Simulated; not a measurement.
## Kohn anomalies in Ag-Ti stack of (100) layers

Wanted: frequencies of Ag-Ti stack of (100) layers solved wavevector by wavevector at several smearings. The first relaxation steps of the session are not shown, so no cell shown is the starting entry, unless a step says so.

Main program and level: unnamed code; DFT PBEsol, scalar-relativistic, plane waves, PAW; PAW set soft_1.

## 1. The cell after earlier relaxation steps

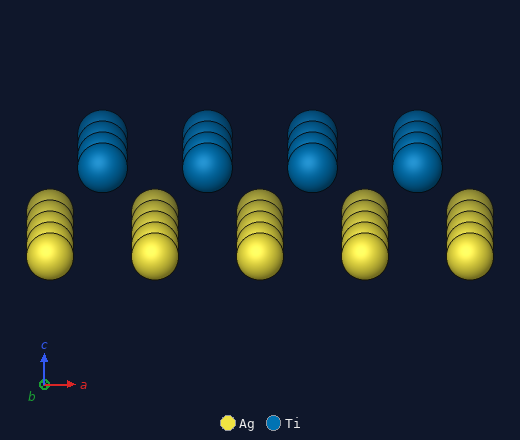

Start, viewed nearly edge on; silver yellow, titanium blue. 4×4×1 cells are drawn. Some periodic images of atoms are drawn too.

The cell holds 2 atoms: 1 Ag and 1 Ti. Its edges and angles: a = 2.676 Å, b = 2.676 Å, c = 27.933 Å, α = 90.0°, β = 90.0°, γ = 90.0°. Vacuum lies along c.

## 2. Tight relaxation

Residual forces and stress shift phonon frequencies, so the cell is relaxed again, with tight thresholds and the mesh and smearing of this input. Earlier relaxation steps are not shown.

Contents of input.yaml:

```yaml
crystal:
  lattice:
    - [2.6756760464, 0.0, 0.0]
    - [0.0, 2.6756760464, 0.0]
    - [0.0, 0.0, 27.9332573082]
  atoms:
    - { symbol: Ag, position: [0.0, 0.0, 0.1957619074] }
    - { symbol: Ti, position: [0.5, 0.5, 0.2720184827] }
  periodic: [true, true, false]
kpoints:
  mp_grid: { grid: [12, 12, 1] }
hamiltonian:
  xc: pbesol
  pseudopotentials: { kind: paw, paw: { folder: soft_1 }, xc_functional: pbe }
scf:
  occupations: { method: methfessel_paxton, width: 0.2 }
output:
  forces: true
  stress: true
  eigenvalues: true
  write_density: true
  write_potential: true
  elf: true
  volumetric_format: npy
relax:
  adjacent_minimum: "off"
  f_tol: 0.001
  max_steps: 60
  cell: { stress_2d_tol: 0.002 }
```

Run with:

```
$ dft run input.yaml --threads 4 --pin off --max-ram 12288MiB --backend cpu --events-out ev --progress --plain --runs-dir out
```

Numbers of over 12 decimals in the logs are rounded to 6 here.

Output:

```text
[the first part of the log is left out]
  E_xc         = -272.337269
  E_vxc        = -344.561617  (∫ρ·V_xc dr)
  E_paw        = -4905.759617  (= ΣΔE_a)
  E_vpaw       = -674.869896  (= ΣTr[D̂ρ^β])
  E_aug_tail   = 0.000297  (compensation charges beyond the density's cutoff)
  E_ewald      = 30791.516489
  E_core_change = 0.462125  (= ΣΔE_core)
  E_smearing   = 0.002339  (= −TS)
  E_closure    = 0.000000  (closes the sum)
  Σ components = -9994.462282   (vs F -9994.462282, Δ=0.00e0)
--- Forces (eV/Å), atoms counted from 1 ---
  atom   1  Ag     0.00000000     0.00000000     0.00005800
  atom   2  Ti     0.00000000     0.00000000    -0.00005814
  max |Σ_I F_I| component: 1.41e-7 eV/Å
--- 2D stress c σ (N/m, compression-positive) ---
       -0.001065       0.000000      -0.000000
        0.000000      -0.001065       0.000000
       -0.000000       0.000000      -0.000000
  P = ½ c Tr σ = -0.0011 N/m
--- Band table (eV; the first three rows and the last of 28) ---
  k-point 0: bands = ["-96.4575", "-60.7645", "-59.9579", "-59.8324", "-59.8324", "-37.2978", "-36.6561", "-36.6561", "-11.0545", "-10.6678", "-9.7743", "-8.1567", "-8.1567", "-7.4363", "-6.6607", "-5.1882", "-4.2034", "-3.6384", "-1.6473", "-1.6473"]
  k-point 1: bands = ["-96.4564", "-60.7574", "-59.9569", "-59.8459", "-59.8314", "-37.2919", "-36.7076", "-36.6517", "-10.9093", "-10.5632", "-9.6958", "-8.3188", "-8.1456", "-7.5168", "-6.5113", "-5.0762", "-4.1381", "-3.5970", "-1.6277", "-1.5942"]
  k-point 2: bands = ["-96.4534", "-60.7383", "-59.9541", "-59.8825", "-59.8284", "-37.2756", "-36.8469", "-36.6396", "-10.6842", "-10.0869", "-9.5072", "-8.6462", "-8.1157", "-7.7295", "-6.1316", "-4.7723", "-4.0575", "-3.4281", "-1.5758", "-1.3236"]
  k-point 27: bands = ["-96.4245", "-60.5573", "-60.0121", "-60.0121", "-59.9250", "-37.2895", "-37.2895", "-37.1262", "-10.6948", "-9.6606", "-9.6606", "-8.6394", "-6.5639", "-5.8097", "-3.9609", "-3.9609", "-1.9832", "0.5004", "0.6225", "0.6225"]
--- Relaxed structure (4 steps of the walk, 4 accepted, 1 SCFs on fresh bases) ---
  F+E_penalty+E_count = -9994.46228183 eV   max|allowed force component| = 5.807e-5 eV/Å   (the final SCF, on the basis selected at the relaxed cell)
  cell:  # Å, volume = 201.0672 Å³
    - [2.682933, 0, 0]
    - [0, 2.682933, 0.0]
    - [0, 0.0, 27.9332573082]
  atoms:
    - { symbol: Ag, position: [0, 0, 0.195991] }
    - { symbol: Ti, position: [0.5, 0.5, 0.271790] }
```

Run time: 17 s. Hardware: 4 threads of Arm Neoverse V2, shared host; peak memory 0.52 GiB; 63 s of CPU time.

The steps of the relaxation:

| step | energy less that of the first step (eV) | largest force component (eV/Å) | volume (Å³) |
| --- | --- | --- | --- |
| 1 | 0.0000 | 0.0281 | 199.98 |
| 2 | -0.0004 | 0.0154 | 200.71 |
| 3 | -0.0004 | 0.0046 | 201.16 |
| 4 | -0.0004 | 0.0000 | 201.07 |
| 5 | -0.0005 | 0.0001 | 201.07 |

The log counts 1 steps on a newly chosen plane-wave basis, not all of them marked here; energy and pressure can jump at such steps.

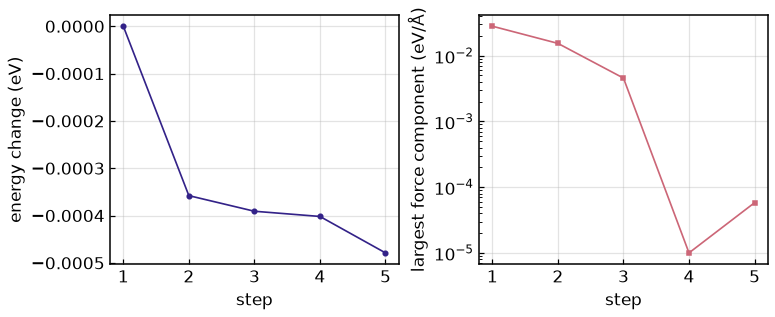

Energy and largest force along the relaxation.

| cell as run | before | after | change |
| --- | --- | --- | --- |
| a (Å) | 2.676 | 2.683 | +0.3 % |
| b (Å) | 2.676 | 2.683 | +0.3 % |

The relaxed structure:

```xyz
2
Lattice="2.6829 0.0000 0.0000 0.0000 2.6829 0.0000 0.0000 0.0000 27.9333" Properties=species:S:1:pos:R:3
Ag    0.0000    0.0000    5.4747
Ti    1.3415    1.3415    7.5920
```

This step gave:

| Quantity | Value |
| --- | --- |
| metallic on mesh | yes |
| gap on the k-mesh | 0 eV |

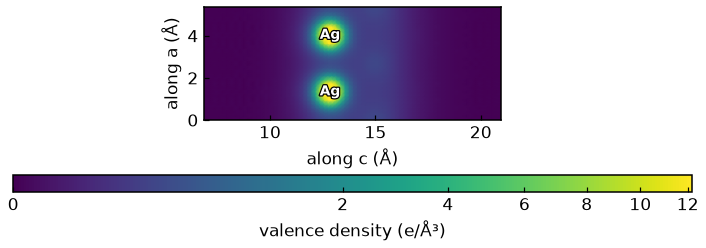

Valence density in the ca plane at fractional y = 0.000, with atoms of Ag within 0.2 Å of it. It is the smooth field of the valence electrons, not physical close to the nuclei. The map starts off the cell's origin, so that atoms lie inside it. The colour scale is stretched toward low values. The far vacuum is left out of the map.

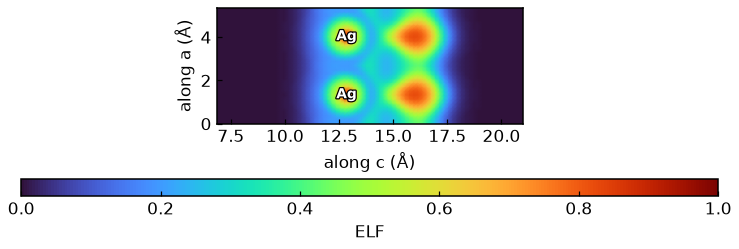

ELF in the ca plane at fractional y = 0.000, with atoms of Ag within 0.2 Å of it. It is the smooth field of the valence electrons, not physical close to the nuclei. The map starts off the cell's origin, so that atoms lie inside it. The far vacuum is left out of the map.

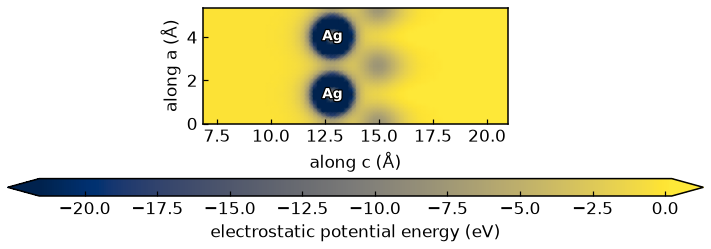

Electrostatic potential energy in the ca plane at fractional y = 0.000, with atoms of Ag within 0.2 Å of it. With pseudopotentials it is smooth inside the atoms' cores, unlike the true potential. The map starts off the cell's origin, so that atoms lie inside it. The far vacuum is left out of the map.

The relaxation ends with a largest force component of 5.8e-5 eV/Å.

## 3. Phonons along a line: Fermi–Dirac smearing of 0.1 eV

Each wavevector is solved by itself, so no interpolation smooths a dip of the branch.

Contents of input.yaml:

```yaml
crystal:
  lattice:
    - [2.6829328395, 0.0, 0.0]
    - [0.0, 2.6829328395, 0.0]
    - [0.0, 0.0, 27.9332573082]
  atoms:
    - { symbol: Ag, position: [0.0, 0.0, 0.1959907509] }
    - { symbol: Ti, position: [0.5, 0.5, 0.2717896392] }
  periodic: [true, true, false]
kpoints:
  mp_grid: { grid: [20, 20, 1] }
hamiltonian:
  xc: pbesol
  pseudopotentials: { kind: paw, paw: { folder: soft_1 }, xc_functional: pbe }
scf:
  occupations: { method: fermi_dirac, width: 0.1 }
output:
  eigenvalues: true
phonons:
  method: dfpt
  qpoints: [[0, 0, 0], [0.0, 0.25, 0.0], [0.0, 0.5, 0.0]]
```

Output:

```text
[...]
Crystal: 2 atoms, lattice volume = 201.067 Å³
Basis set: ecut = 420 eV, 3985 PW (Γ), exchange–correlation on 36×36×384 points (8 copies of the dense FFT grid, shifted against one another)
Bands: 20, of which v1, the nominal top of the filled ones, is band 16 counted from 1 (15 counted from 0)
Symmetry: 8 space group operations
k-points: 66 of 400
[...]
SCF iter   1: F=—  HF=-9996.970819 eV  |F-HF|=—  |Δ(HF+E_count)|=         —  Δρ=6.09e-2  dr2=3.21e1  ethr=3.10e-3  ⟨swp⟩=12.5  Hψ=10491  notcnv=0
[...]
SCF iter  17: F=-9994.506159 eV  HF=-9994.506159 eV  |F-HF|=2.00e-11  |Δ(HF+E_count)|=  1.00e-10  Δρ=2.22e-8  dr2=1.43e-12  ethr=1.00e-12  ⟨swp⟩=8.0  Hψ=6871  notcnv=0
SCF 1 converged in 17 iterations: F = -9994.506159 eV  dr2 = 1.43e-12
[...]
NSCF: frozen V_eff on 66 k-points
WARN: eigensolver did not converge (k=60): 1 band(s) unlocked after 2 eigensolves, warm-restarted (20 sweeps on the last) at ethr=1.35e-12 eV (storage-precision floor; scheduled 1.00e-12 eV) (lowest unlocked band 19, counted from 0; max residual 4.41e-6 eV among the unlocked bands, 4.41e-6 eV over every band; other slots of this pass that fall short are told together in one closing line; warning suppressed until the next SCF loop or pass starts)
[...]
DFPT response loops at q = (0, 0, 0) (fractional): preconditioner auto → none (partly filled bands, converged f_vac=0.767); β = 0.50; Broyden in place of MSR1
[...]
SCF converged after 17 iterations
Free energy (F): -9994.506159 eV
[...]
Internal energy: -9994.411963 eV  (E = F + TS)
E sigma→0 (E₀):  -9994.459061 eV
Entropy (-TS):   -0.094195 eV (-47.098 meV/atom)
Fermi energy:    -4.167042 eV
[...]
--- Band table (eV; the first three rows and the last of 66) ---
  k-point 0: bands = [... 12 lower, -8.2267, -7.5130, -6.7240, -5.2644, -4.2559, -3.6943, -1.7088, -1.7088]
  k-point 1: bands = [... 12 lower, -8.2227, -7.5425, -6.6686, -5.2231, -4.2301, -3.6803, -1.7016, -1.6917]
  k-point 2: bands = [... 12 lower, -8.2110, -7.6273, -6.5142, -5.1052, -4.1674, -3.6360, -1.6809, -1.6211]
  k-point 65: bands = [... 12 lower, -6.6398, -5.8845, -4.0248, -4.0248, -2.0424, 0.4262, 0.5522, 0.5522]
--- Phonons (Γ-DFPT): 4 representative perturbations + reference (Σ response iterations 20) ---
  ASR residual: 8.470e-4 → 0.000e0 eV/Å²; symmetrization residual: 4.072e-6 eV/Å²
  ASR residual per site (eV/Å²): 7.10e-5 8.47e-4
  Γ frequencies (cm⁻¹): 0.00 0.00 0.00 112.90 112.90 185.33
  non-analytic LO–TO correction: not included (Born effective charges unavailable; polar crystals: no LO–TO splitting at Γ)
--- Phonons (arbitrary-q DFPT): 3 explicit q-points ---
  q = [0, 0, 0] (of the zone-centre solve; hermiticity 1.94e-6, symmetrization 1.24e-11): -0.00 0.00 0.00 112.90 112.90 185.33
  q = [0, 0.25, 0] (6 solved perturbations on 220 of 400 k-point pairs; hermiticity 2.66e-6, symmetrization 2.42e-9): -39.81 46.57 87.31 113.03 152.18 190.76
[...]
sum rule: each row above includes the acoustic sum rule's correction from the zone centre's row sums; it moved no ω² by more than (2.19 cm⁻¹)²
```

It took 3.3 min on 4 threads; peak memory 2 GiB.

Each wavevector solved by linear response. The frequency by |q| along the line:

| \|q\| along the line (Å⁻¹) | mode 1 (cm⁻¹) | mode 2 (cm⁻¹) | mode 3 (cm⁻¹) | mode 4 (cm⁻¹) | mode 5 (cm⁻¹) | mode 6 (cm⁻¹) |
| --- | --- | --- | --- | --- | --- | --- |
| 0.000 | 0 | 0 | 0 | 113 | 113 | 185 |
| 0.586 | -39.8 | 46.6 | 87.3 | 113 | 152 | 191 |
| 1.171 | -14.9 | 31.5 | 90.0 | 138 | 210 | 229 |

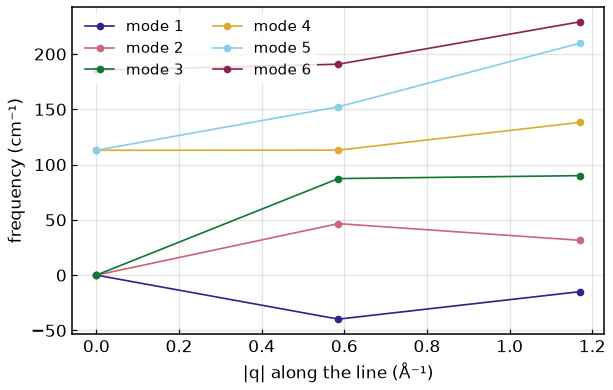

Frequency against |q| along the line.

## 4. Wavevectors along a line: Fermi–Dirac smearing of 0.25 eV

Each wavevector is solved by itself, so no interpolation smooths a dip of the branch.

input.yaml: that of step 3 with these lines changed.

```diff
@@ -15,3 +15,3 @@
 scf:
-  occupations: { method: fermi_dirac, width: 0.1 }
+  occupations: { method: fermi_dirac, width: 0.25 }
 output:
```

Wider smearing eases the sum over k-points of a metal but moves the result away from its zero-temperature value.

Output:

```text
band count auto-derived: 22 (N_el = 31.0; filled up to band 16; 20 by the electrons, moments and atoms)
[...]
Crystal: 2 atoms, lattice volume = 201.067 Å³
Basis set: ecut = 420 eV, 3985 PW (Γ), exchange–correlation on 36×36×384 points (8 copies of the dense FFT grid, shifted against one another)
Bands: 22, of which v1, the nominal top of the filled ones, is band 16 counted from 1 (15 counted from 0)
Symmetry: 8 space group operations
k-points: 66 of 400
[...]
SCF iter   1: F=—  HF=-9997.178824 eV  |F-HF|=—  |Δ(HF+E_count)|=         —  Δρ=6.14e-2  dr2=3.30e1  ethr=3.10e-3  ⟨swp⟩=12.4  Hψ=11521  notcnv=0
[...]
SCF iter  15: F=-9994.741227 eV  HF=-9994.741227 eV  |F-HF|=2.00e-10  |Δ(HF+E_count)|=  6.98e-10  Δρ=4.14e-8  dr2=3.91e-12  ethr=1.00e-12  ⟨swp⟩=13.7  Hψ=10923  notcnv=0
SCF 1 converged in 15 iterations: F = -9994.741227 eV  dr2 = 3.91e-12
[...]
WARN: eigensolver did not converge in 27 slots of this pass, the one above among them; of largest residual over every band (k=65): 1 band(s) unlocked (lowest unlocked band 21, counted from 0; max residual 8.48e-4 eV among the unlocked bands, 8.48e-4 eV over every band); of lowest unlocked band (k=0): band 21
[...]
SCF converged after 15 iterations
Free energy (F): -9994.741227 eV
[...]
Internal energy: -9994.202804 eV  (E = F + TS)
E sigma→0 (E₀):  -9994.472016 eV
Entropy (-TS):   -0.538423 eV (-269.211 meV/atom)
Fermi energy:    -4.297067 eV
[...]
--- Band table (eV; the first three rows and the last of 66) ---
  k-point 0: bands = [... 12 lower, -8.2866, -7.5802, -6.8060, -5.3814, -4.3687, -3.7514, -1.8072 (-1.8072°), -1.8072 (-1.8072°), ... 2 higher]
  k-point 1: bands = [... 12 lower, -8.2826, -7.6098, -6.7520, -5.3401, -4.3435, -3.7371, -1.8000 (-1.8000°), -1.7886 (-1.7886°), ... 2 higher]
  k-point 2: bands = [... 12 lower, -8.2709, -7.6945, -6.6014, -5.2218, -4.2815, -3.6940, -1.7793 (-1.7793°), -1.7137 (-1.7137°), ... 2 higher]
  k-point 65: bands = [... 12 lower, -6.7082, -5.9902, -4.1197, -4.1197, -2.1391, 0.3130, 0.4691, 0.4691, ... 2 higher]
  ° read free of the cell's end (the report's vacuum.weakly_bound_levels)
[...]
ASR residual: 4.782e-3 → 0.000e0 eV/Å²; symmetrization residual: 2.475e-5 eV/Å²
  ASR residual per site (eV/Å²): 1.28e-4 4.78e-3
  Γ frequencies (cm⁻¹): 0.00 0.00 0.00 112.25 112.25 183.43
[...]
--- Phonons (arbitrary-q DFPT): 3 explicit q-points ---
[...]
```

Elapsed: 3.8 min, on 4 threads; peak memory 2.1 GiB.

Each wavevector solved by linear response. Table of frequency by |q| along the line:

| \|q\| along the line (Å⁻¹) | mode 1 (cm⁻¹) | mode 2 (cm⁻¹) | mode 3 (cm⁻¹) | mode 4 (cm⁻¹) | mode 5 (cm⁻¹) | mode 6 (cm⁻¹) |
| --- | --- | --- | --- | --- | --- | --- |
| 0.000 | 0 | 0 | 0 | 112 | 112 | 183 |
| 0.586 | -38.3 | 49.2 | 85.2 | 120 | 159 | 191 |
| 1.171 | -29.0 | 33.6 | 89.3 | 141 | 212 | 231 |

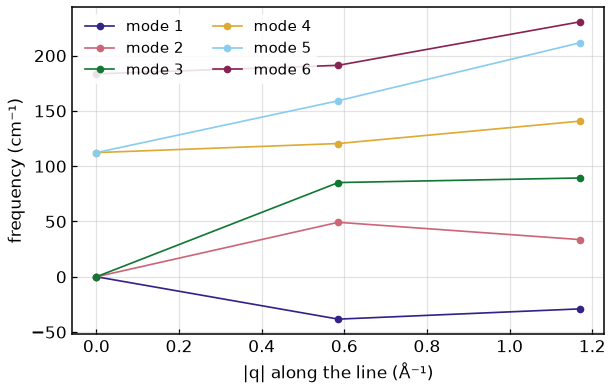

Frequency, plotted against |q| along the line.

Against step 3 (now smearing width 0.25 eV), the free energy moves by -117.5 meV an atom.

## 5. Wavevectors along a line: Fermi–Dirac smearing of 0.04 eV

The smearing blurs the Fermi surface that screens the phonons; a Fermi–Dirac width is an electronic temperature.

input.yaml: that of step 4 with these lines changed.

```diff
@@ -15,3 +15,3 @@
 scf:
-  occupations: { method: fermi_dirac, width: 0.25 }
+  occupations: { method: fermi_dirac, width: 0.04 }
 output:
```

Narrower smearing comes nearer the zero-temperature value but asks more of the mesh.

Output:

```text
[...]
Crystal: 2 atoms, lattice volume = 201.067 Å³
Basis set: ecut = 420 eV, 3985 PW (Γ), exchange–correlation on 36×36×384 points (8 copies of the dense FFT grid, shifted against one another)
Bands: 20, of which v1, the nominal top of the filled ones, is band 16 counted from 1 (15 counted from 0)
Symmetry: 8 space group operations
k-points: 66 of 400
[...]
SCF iter   1: F=—  HF=-9996.944696 eV  |F-HF|=—  |Δ(HF+E_count)|=         —  Δρ=6.10e-2  dr2=3.19e1  ethr=3.10e-3  ⟨swp⟩=13.7  Hψ=10878  notcnv=0
[...]
SCF iter  16: F=-9994.465603 eV  HF=-9994.465603 eV  |F-HF|=4.55e-11  |Δ(HF+E_count)|=  3.27e-11  Δρ=3.42e-8  dr2=5.63e-12  ethr=1.00e-12  ⟨swp⟩=11.1  Hψ=9102  notcnv=0
SCF 1 converged in 16 iterations: F = -9994.465603 eV  dr2 = 5.63e-12
[...]
SCF converged after 16 iterations
Free energy (F): -9994.465603 eV
[...]
Internal energy: -9994.449702 eV  (E = F + TS)
E sigma→0 (E₀):  -9994.457652 eV
Entropy (-TS):   -0.015901 eV (-7.950 meV/atom)
Fermi energy:    -4.112772 eV
[...]
--- Band table (eV; the first three rows and the last of 66) ---
  k-point 0: bands = [... 12 lower, -8.1950, -7.4776, -6.6890, -5.2145, -4.2140, -3.6651, -1.6608, -1.6608]
  k-point 1: bands = [... 12 lower, -8.1909, -7.5071, -6.6333, -5.1733, -4.1883, -3.6503, -1.6536, -1.6449]
  k-point 2: bands = [... 12 lower, -8.1792, -7.5918, -6.4779, -5.0555, -4.1260, -3.6039, -1.6329, -1.5775]
  k-point 65: bands = [... 12 lower, -6.6046, -5.8405, -3.9805, -3.9805, -1.9955, 0.4787, 0.5902, 0.5902]
[...]
ASR residual: 6.277e-4 → 0.000e0 eV/Å²; symmetrization residual: 4.074e-6 eV/Å²
  ASR residual per site (eV/Å²): 8.45e-5 6.28e-4
  Γ frequencies (cm⁻¹): 0.00 0.00 0.00 113.07 113.07 185.33
[...]
--- Phonons (arbitrary-q DFPT): 3 explicit q-points ---
[...]
```

It took 3.2 min on 4 threads; peak memory 2 GiB.

(Continued in part 2 of 2.)

[Logs are printed without paths, hosts, clocks, repeated set-up lines and the standing remarks that a program may print on its own settings, such as how far it seeks lower states.]

[Hosts, paths, dates, database ids (printed as entryN), source tags and the programs' standing remarks are cut or masked in the printed files.]
